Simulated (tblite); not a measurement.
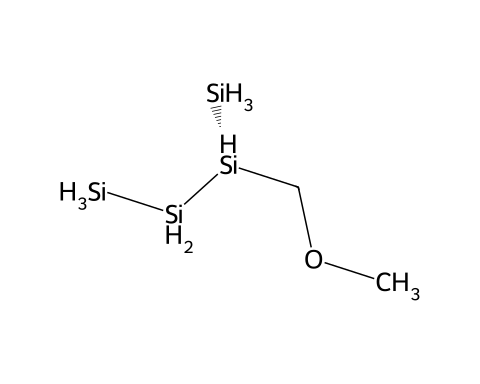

The picture comes from a calculation with tblite.

A structural formula.

### Give its SMILES.

COC[Si@@H]([SiH3])[SiH2][SiH3]

### What is the molecular formula?

C2H14OSi4.

### An optimisation with GFN2-xTB gave a structure of which point group?

C1.

The GFN2-xTB harmonic vibrations run behind this (21 atoms in its input) needed 2.1 s on one thread of Arm Neoverse N1, with a peak memory of 0.18 GiB. The host was shared with other jobs.
